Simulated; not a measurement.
# Single-point calculation, with input and output: SiAsH5

- system: SiAsH5 (AsH2(SiH3))
- method: RKS PBE0-D4/def2-TZVP

Figures and captions count atoms from 1; the log counts them from 0 in places.

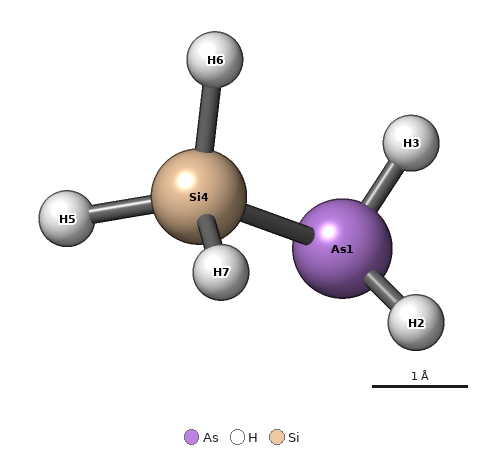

**Figure 1.** The structure (ball-and-stick view, seen at a tilt; atoms are numbered from 1 in the order of the input). Bond lengths as drawn: As–H 1.32 Å, As–Si 2.17 Å and H–Si 1.49 Å.

Summary:

- outcome: converged
- total energy: −68788.5200 eV
- mean-field energy: −68788.4127 eV
- largest force (length of the vector): 7.337 eV/Å
- hardware: 1 thread of Arm Neoverse V2, 24 GiB of memory available, shared host
- wall time: 3.5 s
- peak memory: 0.2 GiB

Input file:
```yaml
crystal:
  periodic: [false, false, false]
  atoms:
    - { symbol: As, position_ang: [0.615229, 1.012179, 1.043436] }
    - { symbol: H, position_ang: [1.830527, 1.051346, 1.569026] }
    - { symbol: H, position_ang: [0.043649, 2.024922, 1.67776] }
    - { symbol: Si, position_ang: [-0.230699, -0.661215, 2.130269] }
    - { symbol: H, position_ang: [-0.842358, -1.689896, 1.250042] }
    - { symbol: H, position_ang: [-1.267894, -0.135882, 3.055939] }
    - { symbol: H, position_ang: [0.852596, -1.28948, 2.930497] }
basis:
  gaussian: { orbitals: def2-TZVP }
hamiltonian:
  xc: pbe0
  dispersion: d4
output:
  forces: true
```

Launched with:
```bash
dft run input.yaml --threads 1 --pin off --max-ram 2560MiB --backend cpu --events-out ev --progress --plain --runs-dir out
```

The program's output:
```
Engine: dft, aarch64-unknown-linux-gnu
Functional definition: PBE0
  parameter a = 0.25
  parameter kappa = 0.804
  parameter beta = 0.06672455060314922
  exchange = (1 - a)*pbe_x(kappa = kappa, mu = beta*pi^2/3) + a*exact_x
  correlation = pbe_c(beta = beta)
911 factors; their error is unknown
mean field evaluation 1: about -68787.6579 eV, gradient 1.4e1 eV
mean field evaluation 2: about -68788.0144 eV, gradient 6.9e0 eV
mean field evaluation 4: about -68788.1323 eV, gradient 2.7e-1 eV
mean field evaluation 8: about -68788.1325 eV, gradient 2.1e-2 eV
mean field evaluation 16: about -68788.4127 eV, gradient 1.2e-5 eV
mean field -68788.41270818 eV, -2527.9275405647 hartree, gradient 1.2e-5 eV, S^2 0.000000; 0 other end points of the search recorded, 0 dependent functions left out
the calculation of the forces begins
reference -68788.41273671 eV, -2527.9275416133 hartree; 26, 26 occupied and 89, 89 virtual orbitals, 911 factors
Total energy: -68788.51997673 eV, -2527.9314826112 hartree
Atom 0 at     0.615229     1.012179     1.043436 Å, force    -1.536507    -2.052411    -6.874173 eV/Å
Atom 1 at     1.830527     1.051346     1.569026 Å, force     4.868146     0.211252     2.329987 eV/Å
Atom 2 at     0.043649     2.024922     1.677760 Å, force    -2.222846     4.075111     2.761752 eV/Å
Atom 3 at    -0.230699    -0.661215     2.130269 Å, force    -0.956050    -1.950490     1.754160 eV/Å
Atom 4 at    -0.842358    -1.689896     1.250042 Å, force     0.024263     0.048521    -0.036051 eV/Å
Atom 5 at    -1.267894    -0.135882     3.055939 Å, force    -0.109585    -0.154137     0.033089 eV/Å
Atom 6 at     0.852596    -1.289480     2.930497 Å, force    -0.067420    -0.177846     0.031236 eV/Å
Dipole moment:     0.036763     0.053416     0.125255 e Å
```

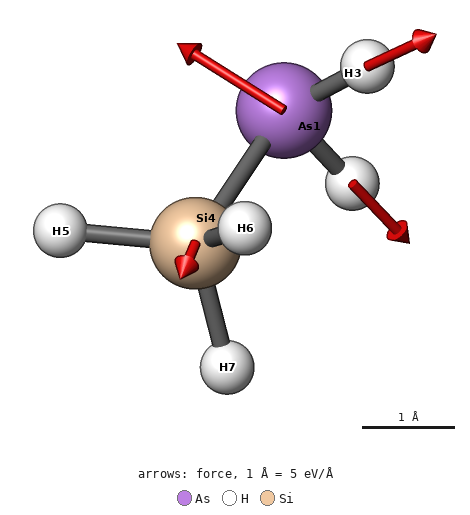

**Figure 2.** Forces on the atoms as red arrows (ball-and-stick view, seen at a tilt; atoms are numbered from 1 in the order of the input); the smallest are left out. The largest act on As1 (7.34 eV/Å); H2, H3 (5.40 eV/Å); Si4 (2.79 eV/Å). The geometry is not a stationary point of this energy.
